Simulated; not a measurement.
# Run report: Rh, single-point calculation

The run: single-point calculation of Rh (Fm-3m, 1 atom in the cell). Method and program: DFT, PBE, plane waves, PAW.

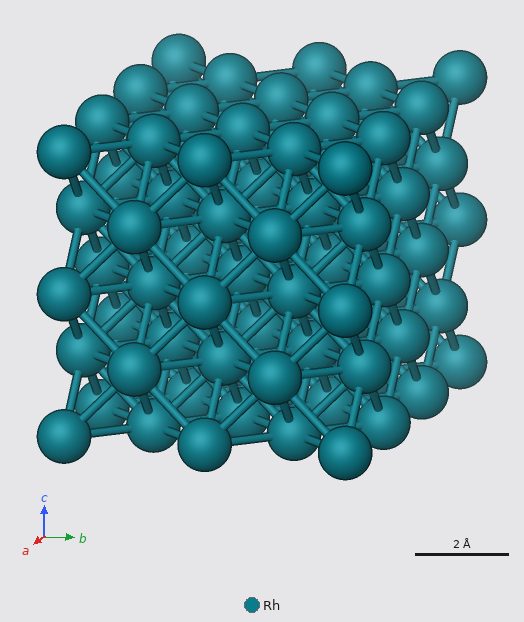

Figure 1. The structure (ball-and-stick view of the cell 4 times as large as that of the calculation, set on its symmetry axes, repeated 3 × 2 × 2, seen slightly off an axis). An atom can appear more than once, as a periodic image. Near neighbours in the periodic cell (some may lie outside the picture): Rh has 12 Rh at 2.22 Å.

Input
```yaml
crystal:
  lattice:
    - [0.0, 1.5689935933, 1.5689935933]
    - [1.5689935933, 0.0, 1.5689935933]
    - [1.5689935933, 1.5689935933, 0.0]
  atoms:
    - { symbol: Rh, position: [0.0, 0.0, 0.0] }
kpoints:
  mp_grid: { grid: [17, 17, 17] }
scf:
  max_iter: 80
hamiltonian:
  xc: pbe
  pseudopotentials: { kind: paw }
output:
  forces: true
  stress: true
  eigenvalues: true
  populations: true
```

Run as:
```bash
dft run input.yaml --threads 1 --pin off --max-ram 2048MiB --backend cpu --events-out ev --progress --plain --runs-dir out
```

The program's output
```
Error: YAML parse error: `scf.occupations.method` is required: fixed only where the cell keeps a band gap throughout the run, explicit beside scf.occupations.values (under evaluate: without them), else a smearing such as fermi_dirac (scf.occupations.width is optional; its entry in the input reference gives the default)
```

Outcome

| quantity | value |
| --- | --- |
| outcome | refused by the program |
| space group (tolerance 0.01 Å) | Fm-3m (225) |
| hardware | 1 thread of AMD EPYC (Zen 5), 32 GiB of memory available, shared host |

This input holds a deliberate fault: no occupation method (`scf.occupations`). The program refused the input: “YAML parse error: `scf.occupations.method` is required: fixed only where the cell keeps a band gap throughout the run, explicit beside scf.occupations.values (under evaluate: without them), else a smearing such as fermi_dirac (scf.occupations.width is optional; its entry in the input reference gives the default)”

The run behind this lasted 0.02 s of wall time on one thread of AMD EPYC 9R45 (Zen 5). The machine was shared, so the time is rough. The program was a development build.
